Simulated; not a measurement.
# KNa2AuF2, relaxed

Wanted: the geometry at rest of KNa2AuF2 (a structure type of another compound, with these elements put in), relaxing cell and atoms, and its electronic structure there.

Program: an electronic-structure code. Level of theory: DFT, r2SCAN, no spin polarisation, plane waves, PAW. These are calculated values, not measurements.

## Step 1: Geometry

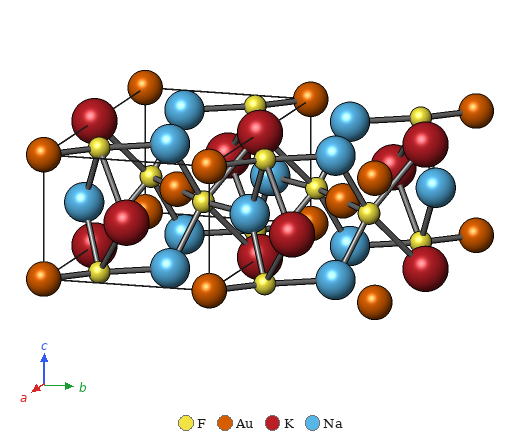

The structure slightly off an axis: fluorine yellow, gold orange, potassium red, sodium blue. 1×2×1 cells are drawn.

It takes space group Pnnm (No. 58, orthorhombic). The conventional cell has a = 5.631 Å, b = 10.554 Å, c = 4.116 Å, α = 90.00°, β = 90.00°, γ = 90.00°. Around F (site symmetry m) lie 1 Au at 2.06 Å and 3 Na at 2.36 to 2.42 Å and 2 K at 2.93 Å. Au (site symmetry 2/m) is surrounded by 2 F at 2.06 Å. Around K (site symmetry 2/m) lie 4 F at 2.93 Å and 2 Na at 3.35 Å. Na (site symmetry m) is surrounded by 3 F at 2.36 to 2.42 Å.

In its conventional cell, by symmetry (the run takes the cell typed in the input):

```cif
data_structure
_symmetry_space_group_name_H-M 'Pnnm'
_symmetry_Int_Tables_number 58
_cell_length_a 5.6313
_cell_length_b 10.5545
_cell_length_c 4.1164
_cell_angle_alpha 90.000
_cell_angle_beta 90.000
_cell_angle_gamma 90.000
_cell_volume 244.66
loop_
_atom_site_label
_atom_site_type_symbol
_atom_site_symmetry_multiplicity
_atom_site_Wyckoff_symbol
_atom_site_fract_x
_atom_site_fract_y
_atom_site_fract_z
_atom_site_occupancy
F1 F 4 g 0.75300 0.14420 0.00000 1
Au1 Au 2 a 0.00000 0.00000 0.00000 1
K1 K 2 c 0.50000 0.00000 0.50000 1
Na1 Na 4 g 0.39960 0.26480 0.00000 1
```

It starts from an earlier solution of the starting cell (checkpoint.read).

## Step 2: The relaxation

input.yaml reads:

```yaml
crystal:
  lattice:
    - [10.554482, 0.0, 0.0]
    - [0.0, 5.631253, 0.0]
    - [0.0, 0.0, 4.116413]
  atoms:
    - { symbol: F, position: [0.1442, 0.753, 0.0] }
    - { symbol: F, position: [0.8558, 0.247, 0.0] }
    - { symbol: F, position: [0.6442, 0.747, 0.5] }
    - { symbol: F, position: [0.3558, 0.253, 0.5] }
    - { symbol: Au, position: [0.0, 0.0, 0.0] }
    - { symbol: Au, position: [0.5, 0.5, 0.5] }
    - { symbol: K, position: [0.0, 0.5, 0.5] }
    - { symbol: K, position: [0.5, 0.0, 0.0] }
    - { symbol: Na, position: [0.2648, 0.3996, 0.0] }
    - { symbol: Na, position: [0.7352, 0.6004, 0.0] }
    - { symbol: Na, position: [0.7648, 0.1004, 0.5] }
    - { symbol: Na, position: [0.2352, 0.8996, 0.5] }
  symmetry: { tolerance: 0.0003 }
kpoints:
  mp_grid: { grid: [3, 5, 6], shift: [0, 0, 0] }
magnetization:
  spin_polarized: false
scf:
  occupations: { method: fermi_dirac, width: 0.0761 }
  lower_state_search: "off"
hamiltonian:
  pseudopotentials: { kind: paw }
  xc: r2scan
basis:
  ecutwfc: 500
  fft_grid_basis: typed
relax:
  max_steps: 40
  cell: { p_target: 0.0 }
output:
  forces: true
  stress: true
  eigenvalues: true
  bader: true
  populations: true
  elf: true
  write_potential: true
  volumetric_format: npy
  dos:
    e_range: [-12, 8]
    de: 0.05
    projected: { site_lists: { Au: [Au], F: [F], K: [K], Na: [Na] } }
  write_density: true
checkpoint:
  read: saved_state
```

Command:

```sh
> dft run input.yaml --threads 2 --pin off --max-ram 3584MiB --backend cpu --events-out ev --progress --plain --runs-dir out
```

Log, cut to the lines that bear on the results:

```text
Warning: RAYON_NUM_THREADS=2 ignored (pool sized by the plan → 2); use --threads N
[...]
Pseudopotentials: kind: paw
Pseudopotential: F, paw, valence charge 7, recommended cutoff 500 eV (meta_gga), F.paw
Pseudopotential: Au, paw, valence charge 19, recommended cutoff 500 eV (meta_gga), Au.paw
Pseudopotential: K, paw, valence charge 9, recommended cutoff 500 eV (meta_gga), K.paw
Pseudopotential: Na, paw, valence charge 9, recommended cutoff 500 eV (meta_gga), Na.paw
Functional definition: r2SCAN
[...]
Crystal: 12 atoms, lattice volume = 244.659 Å³
Basis set: ecut = 500 eV, 6205 PW (Γ), exchange–correlation on 320×180×128 points (64 copies of the dense FFT grid, shifted against one another)
Bands: 72, of which v1, the nominal top of the filled ones, is band 60 counted from 1 (59 counted from 0)
Symmetry: 8 space group operations
Space group: Pnnm (ITA 58), of the structure as read, at distance tolerance 1.9e-3 Å
k-points: 24 of 90
[...]
SCF iter   1: F=-38608.960952 eV  HF=-38608.937606 eV  |F-HF|=2.33e-2  |Δ(HF+E_count)|=         —  Δρ=1.72e-3  dr2=1.35e-3  dr2_τ=1.69e-3  ethr=9.88e-7  ⟨swp⟩=3.0  Hψ=11259  notcnv=0
[...]
relax step   1: F+E_penalty+E_count = -38608.96279984 eV  Δ(F+E_penalty+E_count) = +0.000e0 eV  max|allowed force component| = 2.287e0 eV/Å  Δτ_max = 0.0000 Å  P = +4.864 GPa  Ω = 244.659 Å³  (6 SCF iters, dr2 threshold 1.00e-7 eV, accepted)
[...]
relax step   7: F+E_penalty+E_count = -38616.90494843 eV  Δ(F+E_penalty+E_count) = -1.306e-1 eV  max|allowed force component| = 1.488e-1 eV/Å  Δτ_max = 0.2000 Å  P = +0.458 GPa  Ω = 237.784 Å³  energy of the carried Pulay correction = +2.198e-3 eV  (8 SCF iters, dr2 threshold 1.20e-6 eV, accepted)
relax step   8: F+E_penalty+E_count = -38616.93246751 eV  Δ(F+E_penalty+E_count) = -2.752e-2 eV  max|allowed force component| = 6.415e-2 eV/Å  Δτ_max = 0.1405 Å  P = +0.052 GPa  Ω = 240.657 Å³  energy of the carried Pulay correction = +1.271e-3 eV  (8 SCF iters, dr2 threshold 1.20e-6 eV, accepted)
```

## Step 3: The output, continued

Output, continued:

```text
relax step   9: F+E_penalty+E_count = -38616.93758172 eV  Δ(F+E_penalty+E_count) = -5.114e-3 eV  max|allowed force component| = 7.561e-3 eV/Å  Δτ_max = 0.0268 Å  P = +0.082 GPa  Ω = 240.369 Å³  energy of the carried Pulay correction = +1.364e-3 eV  (8 SCF iters, dr2 threshold 2.57e-7 eV, accepted)
relax step  10: F+E_penalty+E_count = -38616.93782695 eV  Δ(F+E_penalty+E_count) = -2.452e-4 eV  max|allowed force component| = 3.714e-3 eV/Å  Δτ_max = 0.0118 Å  P = -0.010 GPa  Ω = 241.146 Å³  energy of the carried Pulay correction = +1.115e-3 eV  (7 SCF iters, dr2 threshold 3.92e-8 eV, accepted)
Basis set: ecut = 500 eV, 6117 PW (Γ), exchange–correlation on 360×180×100 points (64 copies of the dense FFT grid, shifted against one another)
Initial wavefunctions: pseudopotential atomic-orbital guess (no wavefunctions were taken with the density)
iter 1 solved again at ethr=5.28e-7 eV; its pass at ethr=3.10e-3 eV (dr2=6.33e-4 eV) is discarded
SCF iter   1: F=-38616.939948 eV  HF=-38616.870696 eV  |F-HF|=6.93e-2  |Δ(HF+E_count)|=         —  Δρ=1.35e-3  dr2=2.92e-4  dr2_τ=3.12e-4  ethr=5.28e-7  ⟨swp⟩=3.0  Hψ=10865  notcnv=0
preconditioner: auto → Resta (q_TF=auto, 2.429 Å⁻¹)  ε∞=3.8  [insulator: Δε(μ)=0.727 eV  Ē_g=11.005 eV  σ=0.076 eV  W_gap=0.97  n_scr=66 (ndim 8)  ℏωp=18.5 eV  f_vac=0.172  D(μ)=0.03/eV (n_scr^D=0)  ε∞_Penn≈3.8]
SCF iter   2: F=-38616.940809 eV  HF=-38616.925387 eV  |F-HF|=1.54e-2  |Δ(HF+E_count)|=   5.47e-2  Δρ=6.85e-4  dr2=9.11e-5  dr2_τ=1.02e-3  ethr=2.44e-7  ⟨swp⟩=2.8  Hψ=3492  notcnv=0
SCF iter   3: F=-38616.940897 eV  HF=-38616.936445 eV  |F-HF|=4.45e-3  |Δ(HF+E_count)|=   1.11e-2  Δρ=3.87e-4  dr2=2.10e-5  dr2_τ=3.29e-4  ethr=7.59e-8  ⟨swp⟩=2.0  Hψ=2936  notcnv=0
SCF iter   4: F=-38616.940935 eV  HF=-38616.940897 eV  |F-HF|=3.75e-5  |Δ(HF+E_count)|=   4.45e-3  Δρ=4.05e-5  dr2=8.96e-7  dr2_τ=3.13e-6  ethr=1.75e-8  ⟨swp⟩=2.0  Hψ=3224  notcnv=0
SCF iter   5: F=-38616.940671 eV  HF=-38616.940671 eV  |F-HF|=3.06e-8  |Δ(HF+E_count)|=   2.27e-4  Δρ=1.27e-5  dr2=3.58e-7  dr2_τ=6.24e-8  ethr=7.47e-10  ⟨swp⟩=2.0  Hψ=3128  notcnv=0
SCF iter   6: F=-38616.940671 eV  HF=-38616.940671 eV  |F-HF|=1.49e-8  |Δ(HF+E_count)|=   1.77e-7  Δρ=4.27e-6  dr2=8.02e-8  dr2_τ=4.43e-9  ethr=2.98e-10  ⟨swp⟩=2.0  Hψ=2260  notcnv=0
SCF iter   7: F=-38616.940671 eV  HF=-38616.940671 eV  |F-HF|=1.03e-9  |Δ(HF+E_count)|=   6.69e-9  Δρ=1.20e-6  dr2=6.72e-9  dr2_τ=4.13e-10  ethr=6.68e-11  ⟨swp⟩=2.0  Hψ=2304  notcnv=0
SCF iter   8: F=-38616.940671 eV  HF=-38616.940671 eV  |F-HF|=3.71e-10  |Δ(HF+E_count)|=   1.80e-9  Δρ=4.19e-7  dr2=7.96e-10  dr2_τ=3.91e-11  ethr=5.60e-12  ⟨swp⟩=2.0  Hψ=2037  notcnv=0
SCF iter   9: F=-38616.940671 eV  HF=-38616.940671 eV  |F-HF|=7.28e-11  |Δ(HF+E_count)|=  2.91e-11  Δρ=1.35e-7  dr2=9.06e-11  dr2_τ=4.29e-12  ethr=1.00e-12  ⟨swp⟩=5.3  Hψ=8296  notcnv=0
SCF 11 converged in 9 iterations: F = -38616.940671 eV  dr2 = 9.06e-11
relax step  11: F+E_penalty+E_count = -38616.94067095 eV  Δ(F+E_penalty+E_count) = -2.844e-3 eV  max|allowed force component| = 3.463e-3 eV/Å  Δτ_max = 0.0000 Å  P = +0.010 GPa  Ω = 241.146 Å³  stress off target by 2.95e-2 GPa  SCF on the basis re-selected at this cell (its energy is not comparable with the rows above)  (9 SCF iters)
basis re-selected at this cell: Δ(F+E_penalty+E_count) = -2.844e-3 eV, ΔP = +0.020 GPa vs the last step (what re-selecting the basis moved, of the pressure what is left beyond the Pulay correction that the steps carried, after the strain that the cell walked since its last selection, with what the two solves' SCF thresholds leave and, on support functions, any second-order correction that the steps lacked; it is no measure of the basis error at this ecutwfc). The dense FFT grid was sized anew with the basis: this SCF ran on 90×45×25 points, the steps before it on 80×45×32, so part of this shift can come from that change (see relax.cell in the input reference). This SCF's stress stands 2.95e-2 GPa from its target on what of the cell is left free (relax.cell.stress_tol is 5.00e-2 GPa) and its largest allowed force component is 3.46e-3 eV/Å (relax.f_tol is 1.00e-2 eV/Å): within both
SCF converged after 9 iterations
Free energy (F): -38616.940671 eV
Harris-Foulkes:  -38616.940671 eV  (|F-HF|=7.28e-11)
Internal energy: -38616.939562 eV  (E = F + TS)
E sigma→0 (E₀):  -38616.940117 eV
Entropy (-TS):   -0.001109 eV (-0.092 meV/atom)
Fermi energy:    6.276562 eV
--- Per-component energies (eV) ---
  E_band       = -2140.364509
  E_kinetic    = 3048.550209
  E_local      = -14420.496411  (includes V_loc(G=0)·N_el)
  E_nonlocal   = 929.018774
  E_hartree    = 5578.569631
  E_xc         = -1173.295301
  E_vxc        = -1683.497094  (∫ρ·V_xc dr)
  E_paw        = -22921.660820  (= ΣΔE_a)
  E_vpaw       = -1293.036457  (= ΣTr[D̂ρ^β])
  E_aug_tail   = 0.006043  (compensation charges beyond the density's cutoff)
  E_vtau       = 121.950426  (kinetic-family band-sum trace: ∫τ·v_τ [+ j·A + Jᵃ·Aᵃ] dr)
  E_ewald      = -9656.656034
  E_core_change = -0.975653  (= ΣΔE_core)
  E_smearing   = -0.001109  (= −TS)
  E_closure    = 0.000000  (closes the sum)
  Σ components = -38616.940671   (vs F -38616.940671, Δ=0.00e0)
--- Forces (eV/Å), atoms counted from 1 ---
  atom   1  F     -0.00026936    -0.00255962     0.00000000
  atom   2  F      0.00026936     0.00255962     0.00000000
  atom   3  F     -0.00026936     0.00255962     0.00000000
  atom   4  F      0.00026936    -0.00255962     0.00000000
  atom   5  Au    -0.00000000     0.00000000     0.00000000
  atom   6  Au     0.00000000     0.00000000     0.00000000
  atom   7  K     -0.00000000     0.00000000     0.00000000
  atom   8  K      0.00000000     0.00000000     0.00000000
  atom   9  Na    -0.00051871     0.00346318     0.00000000
  atom  10  Na     0.00051871    -0.00346318     0.00000000
  atom  11  Na    -0.00051871    -0.00346318     0.00000000
  atom  12  Na     0.00051871     0.00346318     0.00000000
  max |Σ_I F_I| component: 1.08e-19 eV/Å
--- Stress (GPa, compression-positive) ---
        0.021490       0.000000       0.000000
        0.000000       0.029463       0.000000
        0.000000       0.000000      -0.019808
  P = ⅓ Tr σ = 0.0104 GPa (0.104 kbar)
--- Band table (eV; the first three rows and the last of 24) ---
  k-point 0: bands = ["-100.5349", "-100.5348", "-51.4368", "-51.4368", "-51.4125", "-51.4125", "-51.3533", "-51.3533", "-48.4308", "-48.4307", "-48.4286", "-48.4286", "-26.1410", "-26.1408", "-19.6441", "-19.6218", "-19.1524", "-19.1327", "-18.8947", "-18.8941", "-18.8360", "-18.8359", "-18.8337", "-18.8291", "-18.8269", "-18.8268", "-18.7661", "-18.7582", "-18.1737", "-18.1643", "-8.9270", "-8.9253", "-8.8287", "-8.8243", "-8.5479", "-8.5478", "0.0648", "0.2215", "0.3139", "0.3459", "0.4813", "0.5518", "0.6264", "0.6594", "0.7575", "0.7679", "0.8374", "0.8491", "1.6316", "1.7847", "2.6046", "2.6063", "2.6559", "2.7309", "2.7958", "2.9819", "3.0991", "3.1022", "3.1933", "3.1934", "6.5325", "7.7676", "8.7635", "8.8234", "9.3341", "10.8420", "11.1285", "11.1554", "11.6655", "12.3256", "12.4041", "12.9479"]
  k-point 1: bands = ["-100.5348", "-100.5348", "-51.4364", "-51.4364", "-51.4122", "-51.4122", "-51.3577", "-51.3577", "-48.4300", "-48.4299", "-48.4281", "-48.4281", "-26.1209", "-26.1207", "-19.6199", "-19.6039", "-19.2260", "-19.2144", "-18.8926", "-18.8922", "-18.8740", "-18.8737", "-18.8483", "-18.8481", "-18.8192", "-18.8184", "-18.6529", "-18.6433", "-18.1854", "-18.1800", "-8.9057", "-8.9041", "-8.8247", "-8.8209", "-8.7172", "-8.7170", "0.1536", "0.2749", "0.3948", "0.4199", "0.4410", "0.5222", "0.5741", "0.5842", "0.6093", "0.6762", "0.7015", "0.7645", "2.1911", "2.2767", "2.6452", "2.6573", "2.7472", "2.7678", "2.8417", "2.8893", "2.8984", "2.9971", "2.9987", "3.0682", "7.0070", "8.1733", "9.0544", "9.0613", "9.7274", "11.0246", "11.6946", "11.7240", "11.9403", "12.5481", "12.5562", "13.1028"]
  k-point 2: bands = ["-100.5346", "-100.5346", "-51.4357", "-51.4357", "-51.4115", "-51.4115", "-51.3665", "-51.3665", "-48.4282", "-48.4282", "-48.4272", "-48.4272", "-26.0802", "-26.0801", "-19.5586", "-19.5560", "-19.3603", "-19.3590", "-18.8880", "-18.8877", "-18.8848", "-18.8846", "-18.8619", "-18.8616", "-18.8285", "-18.8279", "-18.4848", "-18.4829", "-18.2365", "-18.2339", "-9.0373", "-9.0370", "-8.8676", "-8.8660", "-8.8126", "-8.8108", "0.2235", "0.2365", "0.2701", "0.3468", "0.3794", "0.4291", "0.5115", "0.5645", "0.5726", "0.6364", "0.6385", "0.6588", "2.5289", "2.5383", "2.6615", "2.6626", "2.7219", "2.7254", "2.8363", "2.8451", "2.9956", "3.0367", "3.8193", "3.9837", "8.1354", "8.9285", "9.3970", "9.6297", "9.6430", "9.7590", "10.6780", "11.4268", "12.4988", "12.7348", "13.0306", "13.4005"]
  k-point 23: bands = ["-100.5345", "-100.5345", "-51.4354", "-51.4354", "-51.4112", "-51.4112", "-51.3709", "-51.3709", "-48.4270", "-48.4270", "-48.4270", "-48.4270", "-26.0597", "-26.0597", "-19.4810", "-19.4809", "-19.4759", "-19.4758", "-18.8892", "-18.8891", "-18.8889", "-18.8889", "-18.8406", "-18.8405", "-18.8401", "-18.8400", "-18.3449", "-18.3447", "-18.3396", "-18.3394", "-9.1857", "-9.1857", "-8.8510", "-8.8510", "-8.8002", "-8.8002", "0.0507", "0.0553", "0.2331", "0.2455", "0.4539", "0.4698", "0.5279", "0.5303", "0.5615", "0.5724", "0.7100", "0.7105", "2.3347", "2.3350", "2.4545", "2.4549", "2.7187", "2.7187", "2.8509", "2.8512", "3.1193", "3.1198", "5.7584", "5.7587", "7.4902", "7.4921", "9.7077", "9.7158", "10.2672", "10.2717", "11.4211", "11.4672", "12.2920", "12.3095", "12.5434", "12.5608"]
--- Relaxed structure (10 steps of the walk, 10 accepted, 1 SCFs on fresh bases) ---
  F+E_penalty+E_count = -38616.94067095 eV   max|allowed force component| = 3.463e-3 eV/Å   (the final SCF, on the basis selected at the relaxed cell)
  cell:  # Å, volume = 241.1458 Å³
    - [11.60263392020688, 0.0, 0.0]
    - [0.0, 6.167871425994429, 0.0]
    - [0.0, 0.0, 3.3696728508975866]
  atoms:
    - { symbol: F, position: [0.17489443139885374, 0.5802771573988003, 0.0] }
    - { symbol: F, position: [0.8251055686011464, 0.4197228426011997, 0.0] }
    - { symbol: F, position: [0.6748944313988537, 0.9197228426011995, 0.49999999999999994] }
    - { symbol: F, position: [0.32510556860114626, 0.08027715739880031, 0.49999999999999994] }
    - { symbol: Au, position: [6.574357608366975e-19, 1.4889220570545434e-18, 0.0] }
    - { symbol: Au, position: [0.5000000000000001, 0.49999999999999994, 0.49999999999999994] }
    - { symbol: K, position: [6.574357608366975e-19, 0.49999999999999994, 0.49999999999999994] }
    - { symbol: K, position: [0.5000000000000001, 1.488922057054543e-18, 0.0] }
    - { symbol: Na, position: [0.29541000160106606, 0.31383214221867417, 0.0] }
    - { symbol: Na, position: [0.7045899983989341, 0.686167857781326, 0.0] }
    - { symbol: Na, position: [0.7954100016010662, 0.1861678577813259, 0.49999999999999994] }
    - { symbol: Na, position: [0.20458999839893394, 0.8138321422186741, 0.49999999999999994] }
--- Löwdin populations: 12 sites ---
  site symbol       q [e]
     0      F      7.7847
     1      F      7.7847
     2      F      7.7847
     3      F      7.7847
     4     Au     19.5396
     5     Au     19.5396
     6      K      8.2219
     7      K      8.2219
     8     Na      8.2491
     9     Na      8.2491
    10     Na      8.2491
    11     Na      8.2491
  spilling = 0.002849 (of n_electrons = 120.000000)
--- Bader charges: 12 sites ---
  site symbol  charge [e]  shift [e]
     0      F     -0.8958     0.0003
     1      F     -0.8958     0.0003
     2      F     -0.8958     0.0003
     3      F     -0.8958     0.0003
     4     Au     -0.8100     0.0000
     5     Au     -0.8100     0.0000
     6      K      0.8401     0.0000
     7      K      0.8401     0.0000
     8     Na      0.8807     0.0003
     9     Na      0.8807     0.0003
    10     Na      0.8807     0.0003
    11     Na      0.8807     0.0003
  estimated error of the sums over rays = 2.4e-4 e
```

Run time: 7.4 min. Hardware: 2 threads of Arm Neoverse V1, shared host; peak memory 1.2 GiB.

Relaxation path:

```
step  energy from step 1 (eV/cell)  largest force component (eV/Å)  pressure (GPa)  volume (Å³)
   1                        0.0000                          2.2866            4.86       244.66
   2                       -2.5866                          2.1593            2.70       249.86
   3                       -5.0447                          1.4056            0.51       253.12
   4                       -6.5626                          0.5321            0.18       248.90
   5                       -7.3750                          0.2898            0.68       241.09
   6                       -7.8115                          0.1979            1.07       235.18
   7                       -7.9421                          0.1488            0.46       237.78
   8                       -7.9697                          0.0642            0.05       240.66
   9                       -7.9748                          0.0076            0.08       240.37
  10                       -7.9750                          0.0037           -0.01       241.15
  11                       -7.9779                          0.0035            0.01       241.15
```

Step 1 is the start. Step 11 repeats the geometry before on a plane-wave basis chosen anew for that cell, so the energy can jump there without any move; the table keeps such jumps.

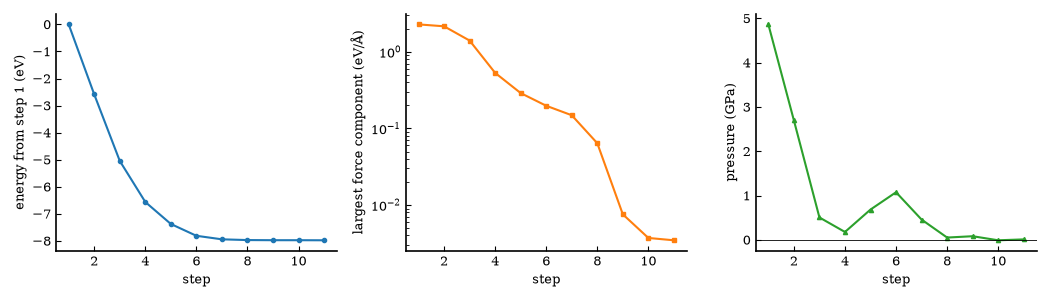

How energy and force, and the pressure, went from step to step.

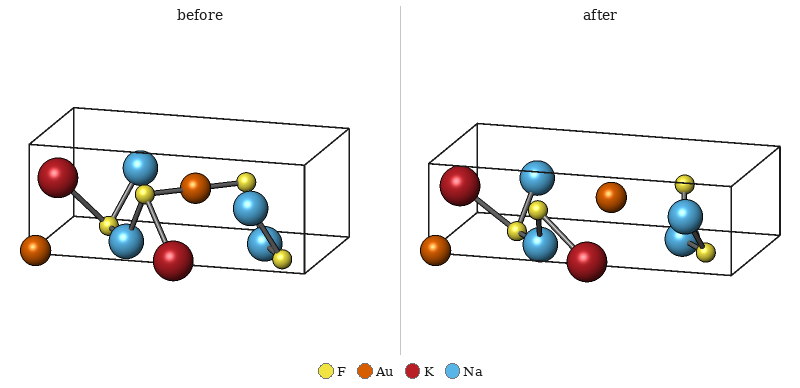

The structure before (left) and after (right), drawn at the same scale. Each atom of the cell is drawn once.

| input's cell | before | after | change |
| --- | --- | --- | --- |
| a (Å) | 10.554 | 11.603 | +9.9 % |
| b (Å) | 5.631 | 6.168 | +9.5 % |
| c (Å) | 4.116 | 3.370 | -18.1 % |
| volume (Å³/atom) | 20.39 | 20.10 | -1.4 % |

The largest move, 1.12 Å, apart from the change of the cell, is shared by several atoms, F4 among them.

## Step 4: Density of states

States per cell by energy window, from dos.tsv and pdos.tsv (tetrahedra; eV from the Fermi level):

```
from    to  total  Au s  Au d   F p  Na s
-5.0  -4.5   0.03  0.01  0.01  0.00  0.00
-4.5  -4.0   1.23  0.38  0.72  0.04  0.04
-4.0  -3.5  10.32  0.28  9.80  0.09  0.07
-3.5  -3.0  10.00  0.84  8.68  0.25  0.11
-3.0  -2.5   0.74  0.37  0.24  0.04  0.05
-2.5  -2.0   0.54  0.35  0.07  0.02  0.04
-2.0  -1.5   0.37  0.26  0.05  0.01  0.03
-1.5  -1.0   0.37  0.27  0.06  0.01  0.02
-1.0  -0.5   0.37  0.28  0.07  0.01  0.01
-0.5   0.0   0.03  0.02  0.01  0.00  0.00
 0.0   0.5   0.02  0.00  0.00  0.00  0.01
 0.5   1.0   0.72  0.01  0.00  0.02  0.38
 1.0   1.5   1.34  0.03  0.01  0.03  0.52
 1.5   2.0   1.74  0.03  0.01  0.04  0.64
 2.0   2.5   1.63  0.03  0.01  0.04  0.48
```

On the mesh the valence top lies at -0.45 eV and the conduction bottom at 0.26 eV on this scale.

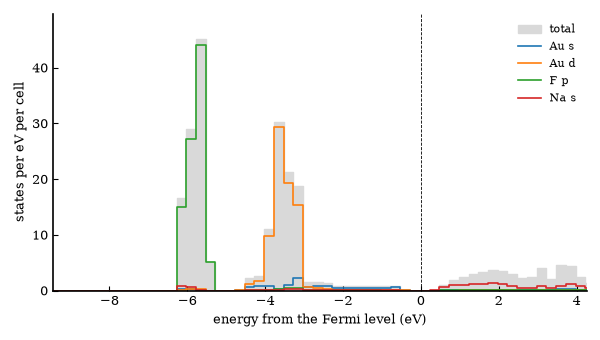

Total and projected density of states, in bins of 0.25 eV.

## Step 5: Charges

Gathered by element (positive charge: electrons given up): Löwdin charges also hold the electrons that the projection spills.

```
element  atoms  Bader charge (e)  Bader volume (Å³)  Löwdin charge (e)
      F      4             -0.90               19.2              -0.79
     Au      2             -0.81               43.7              -0.54
      K      2             +0.84               19.6              +0.78
     Na      4             +0.88                9.4              +0.75
```

The Löwdin projection spills 0.3 % of the electrons and depends on the orbitals chosen; where it disagrees with Bader's partition, neither is an observable.

[end of part 1 of 2]
